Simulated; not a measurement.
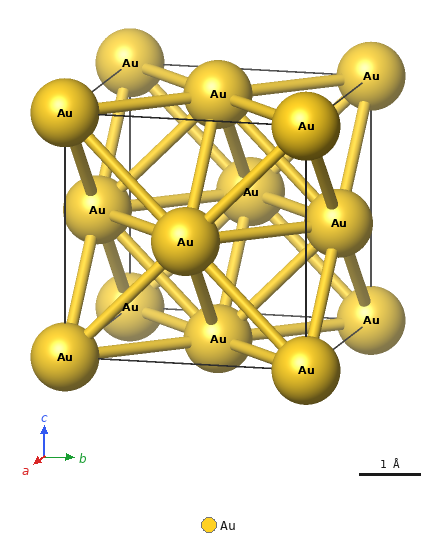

Fig. 1: The input geometry (ball-and-stick view of the cell 4 times as large as that of the calculation, set on its symmetry axes, seen slightly off an axis). Near neighbours in the crystal (not all of them lie inside the picture): Au has 12 Au at 2.94 Å.

Au: geometry relaxation

Au (1 atom in the cell), computed with DFT, PBE, PAW with the program's default frozen-core files, scalar-relativistic, no spin polarisation.

The structure was built on a prototype by a generator; it need not be a known phase. It belongs to a series of runs on one base structure; here: bulk cell relaxed.

**Log**
```
Engine: dft, x86_64-unknown-linux-gnu
Pseudopotentials: kind: paw
Pseudopotential: Au, paw, valence charge 19, recommended cutoff 420 eV (normal), Au.paw
Functional definition: PBE
  parameter kappa = 0.804
  parameter beta = 0.06672455060314922
  exchange = pbe_x(kappa = kappa, mu = beta*pi^2/3)
  correlation = pbe_c(beta = beta)
Crystal: 1 atoms, lattice volume = 17.953 Å³
Basis set: ecut = 420 eV, 339 PW (Γ), exchange–correlation on 40×40×40 points (8 copies of the dense FFT grid, shifted against one another)
Bands: 14, of which v1, the nominal top of the filled ones, is band 10 counted from 1 (9 counted from 0)
Symmetry: 48 space group operations
Space group: Fm-3m (ITA 225), of the structure as read, at distance tolerance 2.6e-5 Å
k-points: 195 of 5832
Non-local potential: Au, projectors of the file, l = 0: 3, l = 1: 2, l = 2: 2, l = 3: 1
PAW form: soft (Blöchl's): semilocal exchange-correlation on the pseudo side does not see the compensation charge
PAW one-centre angular grid: Au, 590 points (default); XC on 64 Gauss nodes
Initial density: superposition of atomic densities (neutral atoms: chi_scale 0, normalization atom), corrected by the library's trained network
Initial wavefunctions: pseudopotential atomic-orbital guess
Functional: x = pbe(κ = 0.804, μ = 0.2195149727645171), c = pbe(β = 0.06672455060314922)
SCF iter   1: F=—  HF=-13149.329410 eV  |F-HF|=—  |Δ(HF+E_count)|=         —  Δρ=1.44e-3  dr2=5.65e-5  ethr=1.77e-3  ⟨swp⟩=4.8  Hψ=13968  notcnv=0
preconditioner: auto → none  [metal: Δε(μ)=0.040 eV  Ē_g=15.509 eV  σ=0.050 eV  W_gap=0.20  n_scr=8 (ndim 8)  ℏωp=29.1 eV  f_vac=0.000  D(μ)=0.26/eV (n_scr^D=0)  sad-step TF]
SCF iter   2: F=—  HF=-13149.329795 eV  |F-HF|=—  |Δ(HF+E_count)|=   3.84e-4  Δρ=8.14e-4  dr2=2.09e-5  ethr=2.97e-7  ⟨swp⟩=2.2  Hψ=6206  notcnv=0
SCF iter   3: F=—  HF=-13149.329880 eV  |F-HF|=—  |Δ(HF+E_count)|=   8.58e-5  Δρ=1.14e-4  dr2=2.39e-6  ethr=1.10e-7  ⟨swp⟩=2.0  Hψ=3763  notcnv=0
iter 4 did not close the SCF: its close was put off for the readings that it lacked (scf_convergence_deferred on its scf_iter line)
SCF iter   4: F=-13149.329880 eV  HF=-13149.329880 eV  |F-HF|=6.50e-8  |Δ(HF+E_count)|=   7.38e-7  Δρ=3.82e-5  dr2=6.29e-8  ethr=1.26e-8  ⟨swp⟩=2.1  Hψ=3624  notcnv=0
iter 5 did not close the SCF: its close was put off for the readings that it lacked (scf_convergence_deferred on its scf_iter line)
SCF iter   5: F=-13149.329880 eV  HF=-13149.329880 eV  |F-HF|=2.39e-9  |Δ(HF+E_count)|=   7.09e-8  Δρ=6.97e-6  dr2=5.85e-9  ethr=3.31e-10  ⟨swp⟩=2.6  Hψ=3698  notcnv=0
SCF iter   6: F=-13149.329880 eV  HF=-13149.329880 eV  |F-HF|=1.33e-10  |Δ(HF+E_count)|=  7.28e-11  Δρ=1.17e-6  dr2=2.48e-10  ethr=3.08e-11  ⟨swp⟩=4.1  Hψ=12523  notcnv=0
SCF 1 converged in 6 iterations: F = -13149.329880 eV  dr2 = 2.48e-10
  greatest PAW one-centre occupation: 1.000 electrons in one spin orbital (limit 2), on the Au atom at site 0 (counted from 0), in its partial waves of l = 0
relax step   1: F+E_penalty+E_count = -13149.32987965 eV  Δ(F+E_penalty+E_count) = +0.000e0 eV  max|allowed force component| = 0.000e0 eV/Å  Δτ_max = 0.0000 Å  P = +0.141 GPa  Ω = 17.953 Å³  (6 SCF iters, dr2 threshold 1.00e-7 eV, accepted)
Crystal: 1 atoms, lattice volume = 18.001 Å³
Initial density: handed on by an earlier stage of this run
Initial wavefunctions: those handed on with the density
iter 1 solved again at ethr=1.86e-8 eV; its pass at ethr=3.10e-3 eV (dr2=3.54e-6 eV) is discarded
SCF iter   1: F=—  HF=-13149.329850 eV  |F-HF|=—  |Δ(HF+E_count)|=         —  Δρ=1.77e-4  dr2=6.13e-6  ethr=1.86e-8  ⟨swp⟩=2.0  Hψ=18097  notcnv=0
preconditioner: auto → none  [metal: Δε(μ)=0.042 eV  Ē_g=15.483 eV  σ=0.050 eV  W_gap=0.20  n_scr=8 (ndim 8)  ℏωp=29.0 eV  f_vac=0.000  D(μ)=0.26/eV (n_scr^D=0)]
SCF iter   2: F=—  HF=-13149.329849 eV  |F-HF|=—  |Δ(HF+E_count)|=   1.69e-6  Δρ=8.00e-5  dr2=5.05e-7  ethr=1.86e-8  ⟨swp⟩=2.0  Hψ=3805  notcnv=0
SCF iter   3: F=—  HF=-13149.329849 eV  |F-HF|=—  |Δ(HF+E_count)|=   1.38e-7  Δρ=3.15e-5  dr2=8.65e-8  ethr=2.61e-10  ⟨swp⟩=7.0  Hψ=13733  notcnv=0
SCF iter   4: F=-13149.329849 eV  HF=-13149.329849 eV  |F-HF|=3.00e-10  |Δ(HF+E_count)|=   4.99e-9  Δρ=6.84e-6  dr2=3.52e-9  ethr=2.61e-10  ⟨swp⟩=6.0  Hψ=11980  notcnv=0
SCF 2 converged in 4 iterations: F = -13149.329849 eV  dr2 = 3.52e-9
relax step   2: F+E_penalty+E_count = -13149.32984865 eV  Δ(F+E_penalty+E_count) = +3.100e-5 eV  max|allowed force component| = 0.000e0 eV/Å  Δτ_max = 0.0000 Å  P = -0.239 GPa  Ω = 18.001 Å³  energy of the carried Pulay correction = -1.604e-5 eV  (4 SCF iters, dr2 threshold 4.96e-8 eV, rejected (line search))
Crystal: 1 atoms, lattice volume = 17.971 Å³
iter 1 solved again at ethr=7.16e-9 eV; its pass at ethr=3.10e-3 eV (dr2=1.36e-6 eV) is discarded
SCF iter   1: F=—  HF=-13149.329882 eV  |F-HF|=—  |Δ(HF+E_count)|=         —  Δρ=1.08e-4  dr2=2.35e-6  ethr=7.16e-9  ⟨swp⟩=2.0  Hψ=18107  notcnv=0
preconditioner: auto → none  [metal: Δε(μ)=0.040 eV  Ē_g=15.498 eV  σ=0.050 eV  W_gap=0.20  n_scr=8 (ndim 8)  ℏωp=29.1 eV  f_vac=0.000  D(μ)=0.26/eV (n_scr^D=0)]
SCF iter   2: F=—  HF=-13149.329882 eV  |F-HF|=—  |Δ(HF+E_count)|=   7.73e-7  Δρ=4.78e-5  dr2=1.85e-7  ethr=7.16e-9  ⟨swp⟩=2.0  Hψ=3807  notcnv=0
SCF iter   3: F=—  HF=-13149.329882 eV  |F-HF|=—  |Δ(HF+E_count)|=   5.49e-8  Δρ=1.85e-5  dr2=2.96e-8  ethr=9.74e-10  ⟨swp⟩=2.9  Hψ=4612  notcnv=0
SCF iter   4: F=—  HF=-13149.329882 eV  |F-HF|=—  |Δ(HF+E_count)|=   2.81e-9  Δρ=3.31e-6  dr2=8.11e-10  ethr=1.56e-10  ⟨swp⟩=1.2  Hψ=2777  notcnv=0
SCF iter   5: F=-13149.329882 eV  HF=-13149.329882 eV  |F-HF|=5.46e-12  |Δ(HF+E_count)|=  1.49e-10  Δρ=3.05e-7  dr2=5.10e-12  ethr=1.00e-12  ⟨swp⟩=3.2  Hψ=11876  notcnv=0
SCF 3 converged in 5 iterations: F = -13149.329882 eV  dr2 = 5.10e-12
relax step   3: F+E_penalty+E_count = -13149.32988154 eV  Δ(F+E_penalty+E_count) = -1.894e-6 eV  max|allowed force component| = 0.000e0 eV/Å  Δτ_max = 0.0000 Å  P = -0.001 GPa  Ω = 17.971 Å³  energy of the carried Pulay correction = -5.949e-6 eV  (5 SCF iters, accepted)
Initial wavefunctions: pseudopotential atomic-orbital guess (no wavefunctions were taken with the density)
iter 1 solved again at ethr=1.01e-9 eV; its pass at ethr=3.10e-3 eV (dr2=1.92e-7 eV) is discarded
SCF iter   1: F=—  HF=-13149.329888 eV  |F-HF|=—  |Δ(HF+E_count)|=         —  Δρ=2.57e-6  dr2=1.88e-10  ethr=1.01e-9  ⟨swp⟩=4.2  Hψ=23510  notcnv=0
preconditioner: auto → none  [metal: Δε(μ)=0.040 eV  Ē_g=15.499 eV  σ=0.050 eV  W_gap=0.20  n_scr=8 (ndim 8)  ℏωp=29.1 eV  f_vac=0.000  D(μ)=0.26/eV (n_scr^D=0)]
SCF iter   2: F=—  HF=-13149.329888 eV  |F-HF|=—  |Δ(HF+E_count)|=   1.68e-7  Δρ=1.22e-6  dr2=4.11e-11  ethr=1.00e-12  ⟨swp⟩=2.1  Hψ=4553  notcnv=0
SCF iter   3: F=-13149.329888 eV  HF=-13149.329888 eV  |F-HF|=1.27e-11  |Δ(HF+E_count)|=  4.00e-11  Δρ=2.70e-7  dr2=9.65e-12  ethr=1.00e-12  ⟨swp⟩=6.6  Hψ=13003  notcnv=0
SCF 4 converged in 3 iterations: F = -13149.329888 eV  dr2 = 9.65e-12
relax step   4: F+E_penalty+E_count = -13149.32988763 eV  Δ(F+E_penalty+E_count) = -6.090e-6 eV  max|allowed force component| = 0.000e0 eV/Å  Δτ_max = 0.0000 Å  P = -0.001 GPa  Ω = 17.971 Å³  stress off target by 7.72e-4 GPa  SCF on the basis re-selected at this cell (its energy is not comparable with the rows above)  (3 SCF iters)
```

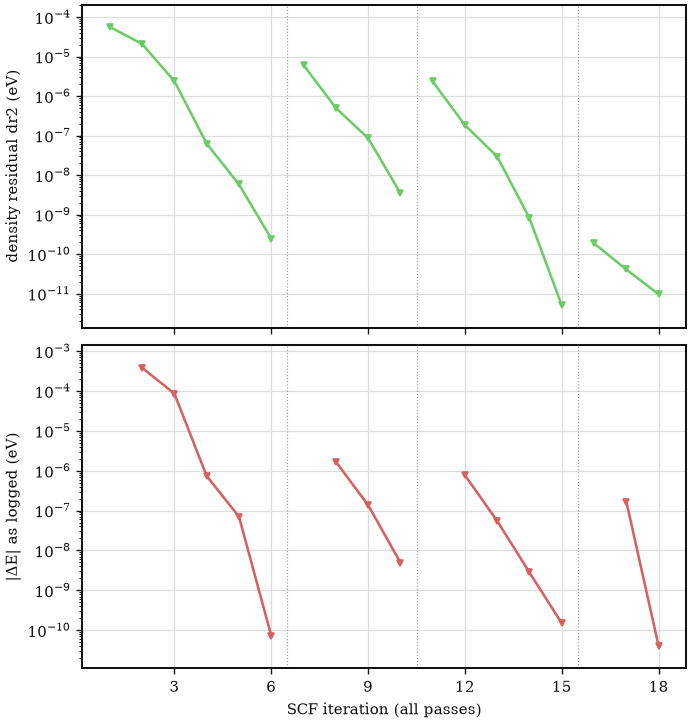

Fig. 2: Convergence of the self-consistent field: density residual dr2 and size of the energy change against the SCF iteration. The dotted lines part the SCF passes of the relaxation: geometry steps, rejected trials and re-solves on a re-selected basis. The passes take 6, 4, 5 and 3 iterations.

```
basis re-selected at this cell: Δ(F+E_penalty+E_count) = -6.090e-6 eV, ΔP = -0.000 GPa vs the last step (what re-selecting the basis moved, of the pressure what is left beyond the Pulay correction that the steps carried, after the strain that the cell walked since its last selection, with what the two solves' SCF thresholds leave and, on support functions, any second-order correction that the steps lacked; it is no measure of the basis error at this ecutwfc). This SCF's stress stands 7.72e-4 GPa from its target on what of the cell is left free (relax.cell.stress_tol is 5.00e-2 GPa) and its largest allowed force component is 0.00e0 eV/Å (relax.f_tol is 5.00e-3 eV/Å): within both
SCF converged after 3 iterations
Free energy (F): -13149.329888 eV
Harris-Foulkes:  -13149.329888 eV  (|F-HF|=1.27e-11)
Internal energy: -13149.327788 eV  (E = F + TS)
E sigma→0 (E₀):  -13149.328838 eV
Entropy (-TS):   -0.002099 eV (-2.099 meV/atom)
Fermi energy:    19.173678 eV
--- Per-component energies (eV) ---
  E_band       = -229.664294
  E_kinetic    = 604.108814
  E_local      = -1782.986805  (includes V_loc(G=0)·N_el)
  E_nonlocal   = 74.381391
  E_hartree    = 755.596850
  E_xc         = -227.659934
  E_vxc        = -274.756398  (∫ρ·V_xc dr)
  E_paw        = -9706.755404  (= ΣΔE_a)
  E_vpaw       = -361.606549  (= ΣTr[D̂ρ^β])
  E_aug_tail   = 0.001385  (compensation charges beyond the density's cutoff)
  E_ewald      = -2866.014086
  E_smearing   = -0.002099  (= −TS)
  E_closure    = 0.000000  (closes the sum)
  Σ components = -13149.329888   (vs F -13149.329888, Δ=0.00e0)
--- Forces (eV/Å), atoms counted from 1 ---
  atom   1  Au    -0.00000000    -0.00000000     0.00000000
  max |Σ_I F_I| component: 1.81e-31 eV/Å
--- Stress (GPa, compression-positive) ---
       -0.000772      -0.000000      -0.000000
       -0.000000      -0.000772      -0.000000
        0.000000      -0.000000      -0.000772
  P = ⅓ Tr σ = -0.0008 GPa (-0.008 kbar)
--- Band table (eV; the first three rows and the last of 195) ---
  k-point 0: bands = ["-86.0460", "-37.4131", "-37.4131", "-37.4131", "9.8927", "14.7979", "14.7979", "14.7979", "16.1820", "16.1820", "33.7443", "37.4419", "37.4419", "37.4419"]
  k-point 1: bands = ["-86.0457", "-37.4184", "-37.4139", "-37.4139", "9.9959", "14.7660", "14.8325", "14.8325", "16.1668", "16.1668", "33.8558", "36.7315", "37.5535", "37.5535"]
  k-point 2: bands = ["-86.0450", "-37.4339", "-37.4163", "-37.4163", "10.2973", "14.6852", "14.9228", "14.9228", "16.1360", "16.1360", "34.0702", "35.2881", "37.8649", "37.8649"]
  k-point 194: bands = ["-86.0342", "-37.5404", "-37.5230", "-37.4825", "13.6016", "14.0778", "14.7195", "16.1100", "17.5761", "23.6856", "24.6704", "25.9988", "28.3298", "40.6738"]
--- Relaxed structure (3 steps of the walk, 2 accepted, 1 SCFs on fresh bases) ---
  F+E_penalty+E_count = -13149.32988763 eV   max|allowed force component| = 0.000e0 eV/Å   (the final SCF, on the basis selected at the relaxed cell)
  cell:  # Å, volume = 17.9709 Å³
    - [-1.2101508578127024e-34, 2.07896398165131, 2.07896398165131]
    - [2.07896398165131, -7.006136545231437e-35, 2.07896398165131]
    - [2.07896398165131, 2.07896398165131, -1.528611609868677e-34]
  atoms:
    - { symbol: Au, position: [0.0, 0.0, 0.0] }
```

**File rho_z.tsv**
```
# z_ang	rho[e/angstrom^3]
# format = dft-planar-average/11
# lattice	-0.000000000	2.078963982	2.078963982
# lattice	2.078963982	-0.000000000	2.078963982
# lattice	2.078963982	2.078963982	-0.000000000
# sites	1
# site	79	0.000000000	0.000000000	0.000000000
0.000000	2.271312e0
0.147005	2.184345e0
0.294010	1.944550e0
0.441015	1.604119e0
0.588020	1.226622e0
0.735025	8.711802e-1
0.882030	5.824868e-1
1.029035	3.886008e-1
1.176040	2.859025e-1
1.323045	2.380660e-1
1.470050	2.221876e-1
1.617054	2.380660e-1
1.764059	2.859025e-1
1.911064	3.886008e-1
2.058069	5.824868e-1
2.205074	8.711802e-1
2.352079	1.226622e0
2.499084	1.604119e0
2.646089	1.944550e0
2.793094	2.184345e0
```

**Trajectory as extended XYZ (Å, eV, eV/Å), 4 frames, from step=1 to step=4**
```
1
Lattice="0.0000 2.0783 2.0783 2.0783 0.0000 2.0783 2.0783 2.0783 0.0000" Properties=species:S:1:pos:R:3:forces:R:3 step=1 energy=-13149.32988 pressure_GPa=0.14
Au    0.0000    0.0000    0.0000    0.0000   0.0000   0.0000
1
Lattice="0.0000 2.0801 2.0801 2.0801 0.0000 2.0801 2.0801 2.0801 0.0000" Properties=species:S:1:pos:R:3:forces:R:3 step=2 energy=-13149.32985 pressure_GPa=-0.24 accepted=F
Au    0.0000    0.0000    0.0000    0.0000   0.0000   0.0000
1
Lattice="0.0000 2.0790 2.0790 2.0790 0.0000 2.0790 2.0790 2.0790 0.0000" Properties=species:S:1:pos:R:3:forces:R:3 step=3 energy=-13149.32988 pressure_GPa=-0.00
Au    0.0000    0.0000    0.0000    0.0000   0.0000   0.0000
1
Lattice="0.0000 2.0790 2.0790 2.0790 0.0000 2.0790 2.0790 2.0790 0.0000" Properties=species:S:1:pos:R:3:forces:R:3 step=4 energy=-13149.32989 pressure_GPa=-0.00
Au    0.0000    0.0000    0.0000    0.0000   0.0000   0.0000
```

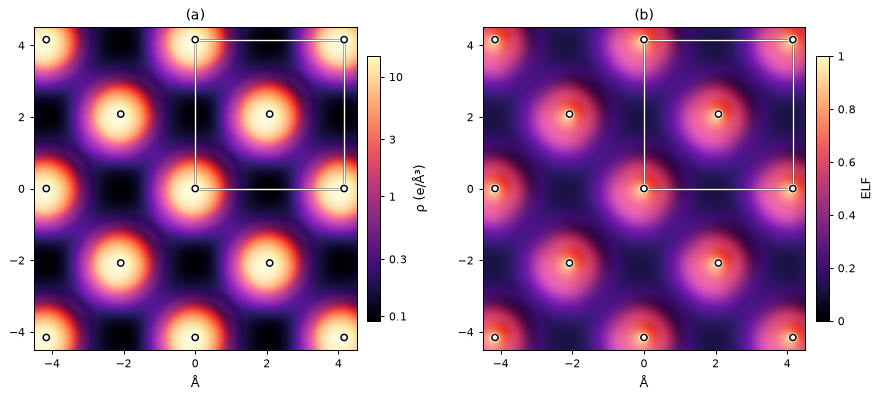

Fig. 3: (a) valence charge density (pseudo); (b) electron localisation function on the (100) plane of the conventional cell. Circles mark the nuclei in the plane (Au). The section cuts through Au sites. Au–Au (2.94 Å): ρ at the midpoint is about 0.25 e/Å³; the ELF is about 0.20 at the midpoint; no localised pair between them. Away from the nuclei the density in this plane falls to 0.09 e/Å³ at its lowest. The strong features right at Au lie inside the PAW spheres (semicore, d or f shells) and say nothing about bonding. Core electrons are frozen (PAW), so the fields are smoothed inside the atomic spheres.

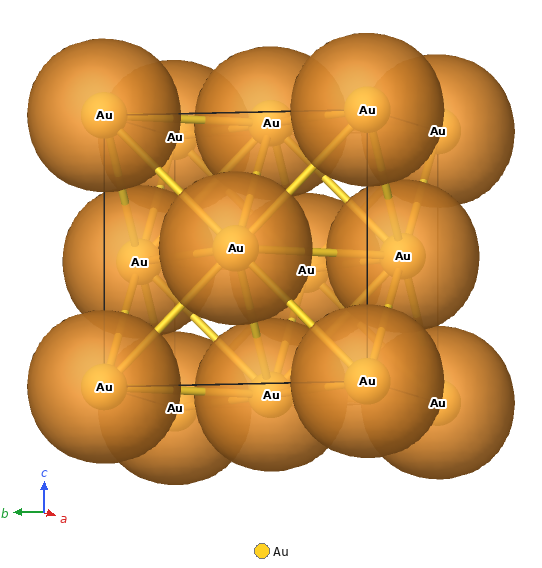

Fig. 4: Isosurface of the valence pseudo-density at 0.4 e/Å³ (orange), seen at an oblique angle. Sticks mark near contacts. The outline is the cell set on symmetry axes. At this value the density breaks into separate islands; it holds about 85 % of the electrons treated as valence (semicore included). It is pinched off along the Au–Au (2.94 Å) contacts. On the grid the lowest density along these lines, outside the cores, is 0.25 e/Å³ (Au–Au, 2.94 Å).

This output came from the following input.

**Input file**
```yaml
crystal:
  lattice:
    - [0.0, 2.0782718017, 2.0782718017]
    - [2.0782718017, 0.0, 2.0782718017]
    - [2.0782718017, 2.0782718017, 0.0]
  atoms:
    - { symbol: Au, position: [0.0, 0.0, 0.0] }
kpoints:
  mp_grid: { grid: [18, 18, 18] }
scf:
  occupations: { method: fermi_dirac, width: 0.05 }
hamiltonian:
  xc: pbe
  pseudopotentials: { kind: paw }
output:
  forces: true
  stress: true
  write_density: true
  write_potential: true
  elf: true
  volumetric_format: npy
relax:
  f_tol: 0.005
  max_steps: 40
  cell: {}
```

Launched with:
```bash
dft run input.yaml --threads 2 --pin off --max-ram 4096MiB --backend cpu --events-out ev --progress --plain --runs-dir out
```

**Key numbers**

| quantity | value |
| --- | --- |
| outcome | converged |
| space group (tolerance 0.01 Å) | Fm-3m (225) |
| electrons treated | 19 |
| free energy | −13149.3299 eV |
| Fermi energy | 19.174 eV |
| pressure | 0.00 GPa |
| final volume | 17.97 Å³ |
| largest force (length of the vector) at the end | under 0.001 eV/Å |
| final cell | a = 2.940 Å, b = 2.940 Å, c = 2.940 Å, α = 60.00°, β = 60.00°, γ = 60.00° |
| hardware | 2 threads of Intel Xeon (Granite Rapids), 64 GiB of memory available, shared host |
| wall time | 2.5 s (CPU time 4.8 s) |
| peak memory | 0.39 GiB |

Spin–orbit coupling is left out, which matters for Au.
